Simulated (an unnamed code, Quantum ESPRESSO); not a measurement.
# Evanescent states of CaTiO3, cubic perovskite type, lattice constant set to 3.908 Å, part 3 of 3

How good a tunnel barrier is CaTiO3, cubic perovskite type, lattice constant set to 3.908 Å?

Quantum ESPRESSO 7.5; plane-wave DFT, LDA, GBRV ultrasoft pseudopotentials; cross-check by the unnamed code with PAW datasets.

So far. Step 2 (Ground state): The run needed 12 iterations to bring the estimated error under 1e-09 Ry.

## Step 4: Complex band structure, with nz1 = 1

Level of this step: complex band structure by pwcond; plane-wave DFT, LDA, GBRV ultrasoft pseudopotentials (Quantum ESPRESSO).

A sensitivity test on the input.

The input, cbs.w.in:

```
&inputcond
  outdir = './out'
  prefixl = 'scf'
  band_file = 'cbs.w'
  ikind = 0
  ewind = 4.0
  epsproj = 1e-05
  nz1 = 1
  energy0 = 4.93
  denergy = -0.17
/
4
  0.00000000 0.00000000 1.00000000
  0.50000000 0.00000000 1.00000000
  0.50000000 0.50000000 1.00000000
  0.25000000 0.00000000 1.00000000
42
```

The run is started by

```console
> OMP_NUM_THREADS=1 mpirun -n 2 pwcond.x -in cbs.w.in > cbs.w.out
```

Numbers of over 12 decimals in the logs are rounded to 6 here.

Log:

```text
[banner, memory and clock lines left out]
Program PWCOND v.7.5 starts
[citation notice left out]

[...]
./out/scf.save/

[...]
negative rho (up, down):  1.504E-03 0.000E+00
     Reading collected, re-writing distributed wavefunctions

===== INPUT FILE containing the left lead =====

     GEOMETRY:

     lattice parameter (alat)  =       7.3850  a.u.
     the volume                =     402.7729 (a.u.)^3
     the cross section         =      54.5390 (a.u.)^2
     l of the unit cell        =       1.0000 (alat)
     number of atoms/cell      =            5
     number of atomic types    =            3

     crystal axes: (cart. coord. in units of alat)
               a(1) = (  1.0000  0.0000  0.0000 )
               a(2) = (  0.0000  1.0000  0.0000 )
               a(3) = (  0.0000  0.0000  1.0000 )

   Cartesian axes

     site n.     atom                  positions (alat units)
          1        Ca     tau(  1)=(  0.0000  0.0000  1.0000  )
          2        O      tau(  2)=(  0.5000  0.5000  1.0000  )
          3        Ti     tau(  3)=(  0.5000  0.5000  0.5000  )
          4        O      tau(  4)=(  0.5000  0.0000  0.5000  )
          5        O      tau(  5)=(  0.0000  0.5000  0.5000  )

     nr1s                      =           30
     nr2s                      =           30
     nr3s                      =           30
     nr1sx                     =           30
     nr2sx                     =           30
     nr3sx                     =           30
     nr1                       =           36
     nr2                       =           36
     nr3                       =           36
     nr1x                      =           36
     nr2x                      =           36
     nr3x                      =           36

 _______________________________
  Radii of nonlocal spheres:

     type       ibeta     ang. mom.          radius (alat units)
       Ca         1         0                    0.2724
       Ca         2         0                    0.2724
       Ca         3         1                    0.2724
       Ca         4         1                    0.2724
       Ca         5         2                    0.2724
       Ca         6         2                    0.2724
       O          1         0                    0.1696
       O          2         0                    0.1696
       O          3         1                    0.1696
       O          4         1                    0.1696
       O          5         2                    0.1696
       Ti         1         0                    0.2477
       Ti         2         0                    0.2477
       Ti         3         1                    0.2477
       Ti         4         1                    0.2477
       Ti         5         2                    0.2477
       Ti         6         2                    0.2477
----- General information -----

----- Complex band structure calculation -----

     nrx                       =           30
     nry                       =           30
     nz1                       =            1

     energy0               =         4.9E+00
     denergy               =        -1.7E-01
     nenergy               =         42
     ecut2d                =         4.0E+01
     ewind                 =         4.0E+00
     epsproj               =         1.0E-05

     number of k_|| points=    4
                       cryst. coord.
        k(    1) = (   0.0000000   0.0000000), wk =   0.2500000
        k(    2) = (   0.5000000   0.0000000), wk =   0.2500000
        k(    3) = (   0.5000000   0.5000000), wk =   0.2500000
        k(    4) = (   0.2500000   0.0000000), wk =   0.2500000
----- Information about left lead -----

     nocros                   =           31
     noins                    =           44
     norb                     =          106
     norbf                    =          106
     nrz                      =           30

      iorb      type   ibeta   ang. mom.   m       position (alat)
        1        1       1        0        1   taunew(   1)=(  0.0000  0.0000  0.0000)
        2        1       2        0        1   taunew(   2)=(  0.0000  0.0000  0.0000)
[...]
106        2       5        2        5   taunew( 106)=(  0.5000  0.5000  1.0000)
 ngper, shell number =          177          27
 ngper, n2d =          177         119
---  E-Ef =    4.9300000  k =    0.0000000   0.0000000
---  ie =          1  ik =          1
 Nchannels of the left tip =            4
 Right moving states:
   k1(2pi/a)   k2(2pi/a)   E-Ef (eV)
   0.0847695   0.0000000   4.9300000
   0.1260061   0.0000000   4.9300000
   0.1674929  -0.0000000   4.9300000
   0.1926627  -0.0000000   4.9300000
 Left moving states:
   k1(2pi/a)   k2(2pi/a)   E-Ef (eV)
  -0.0847694   0.0000000   4.9300000
  -0.1260061   0.0000000   4.9300000
  -0.1674929  -0.0000000   4.9300000
  -0.1926627  -0.0000000   4.9300000

---  E-Ef =    4.7600000  k =    0.0000000   0.0000000
---  ie =          2  ik =          1
 Nchannels of the left tip =            4
 Right moving states:
   k1(2pi/a)   k2(2pi/a)   E-Ef (eV)
   0.0243062   0.0000000   4.7600000
   0.0837785  -0.0000000   4.7600000
   0.1190290  -0.0000000   4.7600000
   0.1459029  -0.0000000   4.7600000
 Left moving states:
   k1(2pi/a)   k2(2pi/a)   E-Ef (eV)
  -0.0243062   0.0000000   4.7600000
  -0.0837785  -0.0000000   4.7600000
  -0.1190290  -0.0000000   4.7600000
  -0.1459029  -0.0000000   4.7600000
[... further energies and points left out ...]
---  E-Ef =   -1.8700000  k =    0.2500000   0.0000000
---  ie =         41  ik =          4
 Nchannels of the left tip =            3
 Right moving states:
   k1(2pi/a)   k2(2pi/a)   E-Ef (eV)
  -0.0175945   0.0000000  -1.8700000
  -0.1154178   0.0000000  -1.8700000
  -0.3117387  -0.0000000  -1.8700000
 Left moving states:
   k1(2pi/a)   k2(2pi/a)   E-Ef (eV)
   0.0175945   0.0000000  -1.8700000
   0.1154177   0.0000000  -1.8700000
   0.3117388  -0.0000000  -1.8700000

---  E-Ef =   -2.0400000  k =    0.2500000   0.0000000
---  ie =         42  ik =          4
 Nchannels of the left tip =            3
 Right moving states:
   k1(2pi/a)   k2(2pi/a)   E-Ef (eV)
  -0.0565013   0.0000000  -2.0400000
  -0.2117088   0.0000000  -2.0400000
  -0.4142494  -0.0000000  -2.0400000
 Left moving states:
   k1(2pi/a)   k2(2pi/a)   E-Ef (eV)
   0.0565013   0.0000000  -2.0400000
   0.2117088   0.0000000  -2.0400000
   0.4142495  -0.0000000  -2.0400000

[...]
```

The changed values were drawn from a wide range, not chosen for quality; the comparison shows what they did here together.

Beside the run it was changed from:

| quantity | this run | unchanged run | difference |
| --- | --- | --- | --- |
| peak of the smallest κ at the zone centre (Å⁻¹) | 0.239 | 0.243 | -0.0040 |
| peak of the smallest κ at (1/2, 0) (Å⁻¹) | 0.279 | 0.278 | 0.0010 |
| peak of the smallest κ at (1/2, 1/2) (Å⁻¹) | 0.338 | 0.341 | -0.0030 |

The physical values in this table move by up to 1.6 %.

## Step 5: The same in the unnamed code

A second code with its own PAW datasets, on the same atoms.

Level of this step: plane-wave DFT, LDA, unnamed-code PAW (unnamed code).

The input, input.yaml:

```yaml
crystal:
  lattice:
    - [3.908, 0.0, 0.0]
    - [0.0, 3.908, 0.0]
    - [0.0, 0.0, 3.908]
  atoms:
    - { symbol: Ca, position: [0.0, 0.0, 0.0] }
    - { symbol: O, position: [0.5, 0.5, 0.0] }
    - { symbol: Ti, position: [0.5, 0.5, 0.5] }
    - { symbol: O, position: [0.5, 0.0, 0.5] }
    - { symbol: O, position: [0.0, 0.5, 0.5] }
kpoints:
  mp_grid: { grid: [6, 6, 6] }
hamiltonian:
  xc: lda
scf:
  occupations: { method: fixed }
  convergence: { dr2_threshold: 1.0e-09 }
output:
  transmission:
    leads: [[0, 0]]
    kpoints: [[0, 0], [0.5, 0], [0.5, 0.5], [0.25, 0]]
    e_range: [-2.04, 4.93]
    de: 0.17
```

The run is started by

```console
> dft run input.yaml --threads 2 --pin off --max-ram 4096MiB --backend cpu --events-out ev --progress --plain --runs-dir out
```

Log:

```text
Engine: dft, x86_64-unknown-linux-gnu
Pseudopotentials: kind: paw
Pseudopotential: Ca, paw, valence charge 10, recommended cutoff 420 eV (normal), Ca.paw
Pseudopotential: O, paw, valence charge 6, recommended cutoff 420 eV (normal), O.paw
Pseudopotential: Ti, paw, valence charge 12, recommended cutoff 420 eV (normal), Ti.paw
Functional definition: SPW92
  exchange = slater_x
  correlation = pw_c
Crystal: 5 atoms, lattice volume = 59.685 Å³
Basis set: ecut = 420 eV, 1189 PW (Γ)
Bands: 25, of which v1, the nominal top of the filled ones, is band 20 counted from 1 (19 counted from 0)
Symmetry: 48 space group operations
Space group: Pm-3m (ITA 221), of the structure as read, at distance tolerance 3.9e-5 Å
k-points: 20 of 216
Non-local potential: Ca, projectors of the file, l = 0: 3, l = 1: 2, l = 2: 2
Non-local potential: O, projectors of the file, l = 0: 2, l = 1: 2, l = 2: 1
Non-local potential: Ti, projectors of the file, l = 0: 3, l = 1: 2, l = 2: 3, l = 3: 1
PAW form: soft (Blöchl's): semilocal exchange-correlation on the pseudo side does not see the compensation charge
PAW frozen core: Ca, regenerated for the run's functional, and the local potential with it (the file was generated under x = pbe(κ = 0.804, μ = 0.219515), c = pbe(β = 0.066725))
PAW frozen core: O, regenerated for the run's functional, and the local potential with it (the file was generated under x = pbe(κ = 0.804, μ = 0.219515), c = pbe(β = 0.066725))
PAW frozen core: Ti, regenerated for the run's functional, and the local potential with it (the file was generated under x = pbe(κ = 0.804, μ = 0.219515), c = pbe(β = 0.066725))
PAW one-centre angular grid: Ca, 110 points (default); XC on 64 Gauss nodes
PAW one-centre angular grid: O, 110 points (default); XC on 64 Gauss nodes
PAW one-centre angular grid: Ti, 590 points (default); XC on 64 Gauss nodes
Initial density: superposition of atomic densities (neutral atoms: chi_scale 0, normalization atom), corrected by the library's trained network
Initial wavefunctions: pseudopotential atomic-orbital guess
Functional: x = slater, c = lda
SCF iter   1: F=—  HF=-5897.135463 eV  |F-HF|=—  |Δ(HF+E_count)|=         —  Δρ=2.02e-2  dr2=2.34e-1  ethr=1.77e-3  ⟨swp⟩=4.4  Hψ=2132  notcnv=0  defer=44
preconditioner: auto → Resta (q_TF=auto, 2.552 Å⁻¹)  ε∞=5.2  [insulator: Δε(μ)=1.474 eV  Ē_g=12.881 eV  n_scr=18 (ndim 8)  ℏωp=26.3 eV  f_vac=0.002  ε∞_Penn≈5.2]
SCF iter   2: F=—  HF=-5897.097013 eV  |F-HF|=—  |Δ(HF+E_count)|=   3.85e-2  Δρ=1.08e-2  dr2=5.45e-2  ethr=5.85e-4  ⟨swp⟩=2.0  Hψ=909  notcnv=0  defer=44
SCF iter   3: F=—  HF=-5897.086181 eV  |F-HF|=—  |Δ(HF+E_count)|=   1.08e-2  Δρ=3.04e-3  dr2=4.07e-3  ethr=1.36e-4  ⟨swp⟩=2.2  Hψ=720  notcnv=0  defer=47
SCF iter   4: F=—  HF=-5897.085045 eV  |F-HF|=—  |Δ(HF+E_count)|=   1.14e-3  Δρ=7.66e-4  dr2=2.48e-4  ethr=1.02e-5  ⟨swp⟩=2.5  Hψ=826  notcnv=0  defer=53
SCF iter   5: F=—  HF=-5897.085006 eV  |F-HF|=—  |Δ(HF+E_count)|=   3.86e-5  Δρ=1.00e-4  dr2=6.20e-6  ethr=6.19e-7  ⟨swp⟩=2.2  Hψ=850  notcnv=0  defer=31
SCF iter   6: F=—  HF=-5897.085006 eV  |F-HF|=—  |Δ(HF+E_count)|=   2.21e-8  Δρ=2.88e-5  dr2=4.30e-7  ethr=1.55e-8  ⟨swp⟩=2.1  Hψ=649  notcnv=0  defer=24
SCF iter   7: F=—  HF=-5897.085007 eV  |F-HF|=—  |Δ(HF+E_count)|=   1.22e-6  Δρ=3.98e-6  dr2=1.10e-8  ethr=1.07e-9  ⟨swp⟩=2.2  Hψ=804  notcnv=0  defer=23
SCF iter   8: F=-5897.085007 eV  HF=-5897.085007 eV  |F-HF|=6.21e-10  |Δ(HF+E_count)|=   1.31e-9  Δρ=1.34e-6  dr2=9.40e-10  ethr=2.50e-12  ⟨swp⟩=8.9  Hψ=2065  notcnv=0
SCF 1 converged in 8 iterations: F = -5897.085007 eV  dr2 = 9.40e-10
  greatest PAW one-centre occupation: 0.999 electrons in one spin orbital (limit 2), on the Ti atom at site 2 (counted from 0), in its partial waves of l = 0
transmission: 6 of 24 steps passed
transmission: 12 of 24 steps passed
transmission: 18 of 24 steps passed
transmission: 24 of 24 steps passed
SCF converged after 8 iterations
Free energy (F): -5897.085007 eV
Harris-Foulkes:  -5897.085007 eV  (|F-HF|=6.21e-10)
Internal energy: -5897.085007 eV  (E = F + TS)
E sigma→0 (E₀):  -5897.085007 eV
Fermi energy:    8.483897 eV
--- Per-component energies (eV) ---
  E_band       = -308.241828
  E_kinetic    = 1069.551094
  E_local      = -2508.768748  (includes V_loc(G=0)·N_el)
  E_nonlocal   = 221.575064
  E_hartree    = 912.722368
  E_xc         = -451.080555
  E_vxc        = -573.566968  (∫ρ·V_xc dr)
  E_paw        = -2252.909074  (= ΣΔE_a)
  E_vpaw       = -342.485163  (= ΣTr[D̂ρ^β])
  E_aug_tail   = 0.007680  (compensation charges beyond the density's cutoff)
  E_ewald      = -2889.082715
  E_core_change = 0.899881  (= ΣΔE_core)
  E_smearing   = -0.000000  (= −TS)
  E_closure    = -0.000000  (closes the sum)
  Σ components = -5897.085007   (vs F -5897.085007, Δ=0.00e0)
--- Band table (eV; the first three rows and the last of 20) ---
  k-point 0: bands = [... 16 lower, 7.3317, 8.0108, 8.0108, 8.0108, 10.2303, 10.2303, 10.2303, 12.7406, ... 1 higher]
  k-point 1: bands = [... 16 lower, 7.1120, 7.2149, 7.8834, 7.8834, 10.2734, 10.8142, 10.8142, 12.7720, ... 1 higher]
  k-point 2: bands = [... 16 lower, 6.3219, 6.7267, 7.7697, 7.7697, 10.3637, 11.7574, 11.7574, 12.7879, ... 1 higher]
  k-point 19: bands = [... 16 lower, 4.2572, 8.4839, 8.4839, 8.4839, 12.8203, 12.8203, 12.8203, 14.0392, ... 1 higher]
--- Transmission ---
  basis      : 137 plane waves across, 6 finite elements along
  points     : 4, as listed
  energies   : 42 from -2.040000 to 4.930000 eV about the Fermi level, 0.170000 eV apart; the leads are filled to 0.873183 eV, and channels, transmission and decay are at 0.850000 eV
  crystal 0  : Ca1O3Ti1, at the sites [0, 0], period 3.9080 Å: whole cells are its period
    offset         : up to 0.0000 Å between an atom of the period and one for which it stands
    channels       : 0.000000e0 a spin
    conductance    : none, the energies end too early or step too widely for 300 K: set another output.transmission.e_range or a lower de, or, where they end at an eighth of basis.ecutwfc, a higher one
    slowest decay  : 0.2428 /Å at (0.0000, 0.0000)
```

It took 16 s on 2 threads; peak memory 0.49 GiB.

Numbers from this step:

```
free energy                                      : -5897.0850 eV
gap by band count                                : 1.746 eV
symmetry operations                              : 48
slowest decay at the grid energy nearest mid-gap : 0.2428 Å⁻¹
peak of the smallest κ at the zone centre        : 0.2428 Å⁻¹
peak of the smallest κ at (1/2, 0)               : 0.2778 Å⁻¹
peak of the smallest κ at (1/2, 1/2)             : 0.3406 Å⁻¹
peak of the smallest κ at (1/4, 0)               : 0.2691 Å⁻¹
valence top, on the run's zero                   : 8.484 eV
```

K across = (0, 0) in the cell's reciprocal vectors; values within 0.0025 1/Å of each other count once, columns are sorted by size at each energy, a dash where no further value was kept. Table of Im kz of the slowest decaying states by energy, zero at the highest filled level of the SCF mesh:

```
energy (eV)  decay 1 (Å⁻¹)  decay 2 (Å⁻¹)  decay 3 (Å⁻¹)
      -2.04          0.205          0.417           1.04
      -1.70          0.459           1.01           1.20
      -1.19          0.502          0.812          0.977
      -0.85          0.239          0.268          0.397
      -0.34         0.0946          0.172          0.390
       0.00          0.168          0.241          0.433
       0.34          0.209          0.258          0.461
       0.85          0.243          0.245          0.484
       1.19          0.208          0.260          0.489
       1.70         0.0668          0.258          0.270
       2.04          0.271          0.354          0.478
       2.55          0.263          0.455          0.472
       2.89          0.250          0.431          0.445
       3.23          0.230          0.398          0.412
       3.74         0.0765          0.180          0.326
       4.08          0.114          0.234          0.243
       4.59          0.161          0.345          0.635
       4.93          0.395          0.590          0.670
```

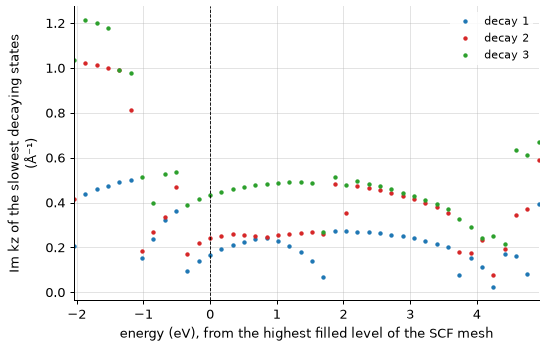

Im kz of the slowest decaying states, plotted against energy.

K across = (0, 0) in the cell's reciprocal vectors. The Re kz of states that move upwards by energy, zero at the highest filled level of the SCF mesh:

| energy (eV) | channel 1 (Å⁻¹) | channel 2 (Å⁻¹) | channel 3 (Å⁻¹) | channel 4 (Å⁻¹) |
| --- | --- | --- | --- | --- |
| -2.040 | -0.482 | -0.482 | -0.445 | - |
| -1.530 | -0.373 | -0.325 | -0.276 | -0.276 |
| -1.020 | -0.212 | - | - | - |
| -0.510 | -0.113 | -0.113 | -0.0493 | - |
| 0.000 | - | - | - | - |
| 0.510 | - | - | - | - |
| 1.020 | - | - | - | - |
| 1.530 | - | - | - | - |
| 2.040 | 0.180 | 0.180 | - | - |
| 2.550 | 0.328 | 0.328 | - | - |
| 3.060 | 0.469 | 0.469 | - | - |
| 3.570 | 0.659 | 0.659 | - | - |
| 4.080 | - | - | - | - |
| 4.420 | 0.123 | - | - | - |

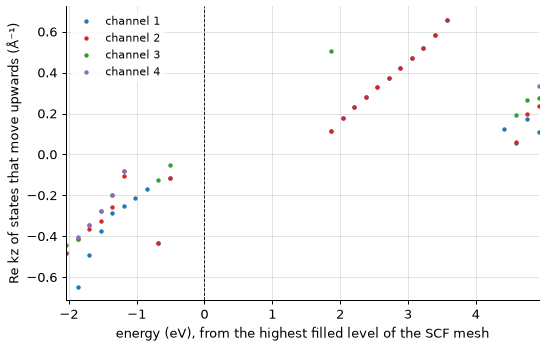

Re kz of states that move upwards against energy.

K across = (1/2, 0) in the cell's reciprocal vectors; values within 0.0025 1/Å of each other count once, columns are sorted by size at each energy, a dash where no further value was kept. The Im kz of the slowest decaying states by energy, zero at the highest filled level of the SCF mesh:

```csv
energy (eV),decay 1 (Å⁻¹),decay 2 (Å⁻¹),decay 3 (Å⁻¹)
-2.04,0.0772,0.302,0.321
-1.70,0.347,0.630,0.858
-1.19,0.550,0.708,0.954
-0.85,0.621,0.741,0.964
-0.34,0.180,0.225,0.687
0.00,0.178,0.227,0.270
0.34,0.257,0.287,0.448
0.85,0.278,0.285,0.556
1.19,0.250,0.296,0.560
1.70,0.154,0.303,0.550
2.04,0.302,0.533,0.780
2.55,0.292,0.492,0.765
2.89,0.279,0.449,0.756
3.23,0.259,0.385,0.765
3.74,0.0768,0.206,0.209
4.08,0.143,0.242,0.369
4.59,0.319,0.357,0.396
4.93,0.376,0.382,0.409
```

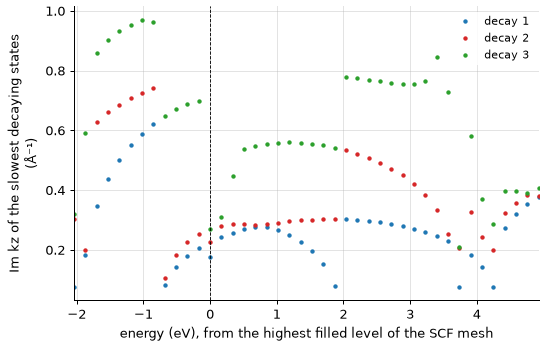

Im kz of the slowest decaying states against energy.

K across = (1/2, 1/2) in the cell's reciprocal vectors; values within 0.0025 1/Å of each other count once, columns are sorted by size at each energy, a dash where no further value was kept. Im kz of the slowest decaying states against energy, zero at the highest filled level of the SCF mesh:

```csv
energy (eV),decay 1 (Å⁻¹),decay 2 (Å⁻¹),decay 3 (Å⁻¹)
-2.040,0.0721,0.703,1.10
-1.530,0.130,0.734,1.10
-1.020,0.219,0.756,1.02
-0.510,0.269,0.771,0.795
0.000,0.0258,0.0877,0.301
0.510,0.322,0.769,0.787
1.020,0.335,0.448,0.788
1.530,0.340,0.540,0.785
2.040,0.339,0.611,0.779
2.550,0.331,0.656,0.770
3.060,0.317,0.673,0.759
3.570,0.293,0.296,0.615
4.080,0.103,0.259,0.643
4.420,0.135,0.226,0.277
```

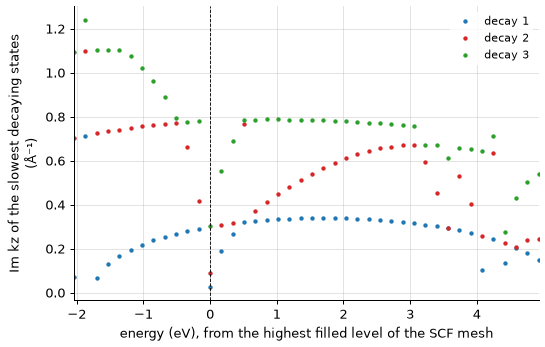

Im kz of the slowest decaying states, plotted against energy.

K across = (1/4, 0) in the cell's reciprocal vectors; values within 0.0025 1/Å of each other count once, columns are sorted by size at each energy, a dash where no further value was kept. Table of Im kz of the slowest decaying states by energy, zero at the highest filled level of the SCF mesh:

```
energy (eV)  decay 1 (Å⁻¹)  decay 2 (Å⁻¹)  decay 3 (Å⁻¹)
     -2.040          0.322          0.795          0.927
     -1.530          0.400          0.404          0.482
     -1.020          0.542          0.633          0.688
     -0.510          0.115          0.154          0.311
      0.000          0.213          0.256          0.420
      0.510          0.259          0.274          0.452
      1.020          0.248          0.284          0.456
      1.530          0.170          0.298          0.438
      2.040          0.302          0.396          0.734
      2.550          0.303          0.307          0.696
      3.060          0.246          0.381          0.531
      3.570          0.218          0.395          0.589
      4.080          0.137          0.224          0.240
      4.420          0.306          0.321          0.441
```

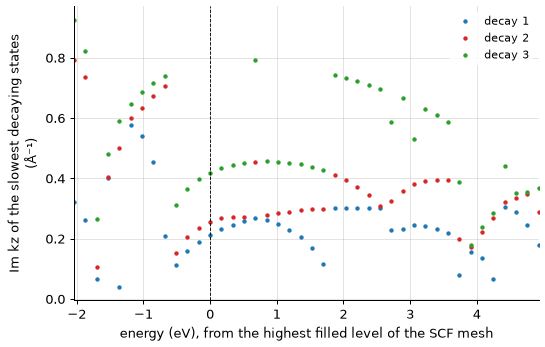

Im kz of the slowest decaying states, plotted against energy.

## Step 6: Worked from the printed numbers

T falls as exp(−2κd). With κ = 0.241 1/Å, 10 Å of barrier pass exp(−2 × 0.241 × 10) = 0.0081 of that channel, interfaces aside.

## Step 7: Outcome

```json
{"gap on the SCF mesh": "1.75 eV", "smallest κ at mid-gap among the four k points, at the zone centre": "0.241 Å⁻¹", "peak of the smallest κ in the stop band at the zone centre": "0.243 Å⁻¹", "peak of the smallest κ in the stop band at (1/2, 0)": "0.278 Å⁻¹", "peak of the smallest κ in the stop band at (1/2, 1/2)": "0.341 Å⁻¹", "peak of the smallest κ in the stop band at (1/4, 0)": "0.270 Å⁻¹", "energy of the peak at the zone centre, over the highest filled level": "0.85 eV", "peak at the zone centre by the unnamed code": "0.243 Å⁻¹"}
```

**Reading.** With a gap of 1.75 eV on the mesh, the smallest κ at mid-gap among the four k points, at the zone centre is 0.241 Å⁻¹ (LDA, GBRV ultrasoft). For a barrier with the Fermi level at mid-gap the slowest state found, at the zone centre, loses a factor of ten in probability every 4.8 Å or so. Stop bands away from the zone centre are mostly wider than the gap, so their peaks can lie above the conduction bottom. At the zone centre pwcond's peak is 0.243 and the unnamed code's 0.243 1/Å, 0 % apart. A semilocal gap is too small, often by a third to a half and by more in narrow-gap crystals, so real barriers decay faster.

[Logs are printed without paths, hosts, clocks, repeated set-up lines and the standing remarks that a program may print on its own settings, such as how far it seeks lower states.]

[Hosts, paths, dates, database ids (printed as entryN), source tags and the programs' standing remarks are cut or masked in the printed files.]

[Maps of the electrostatic potential energy from the unnamed code leave out the sawtooth potential of an applied field or a dipole correction, so their vacuum need not be flat; planar profiles and work functions include it.]
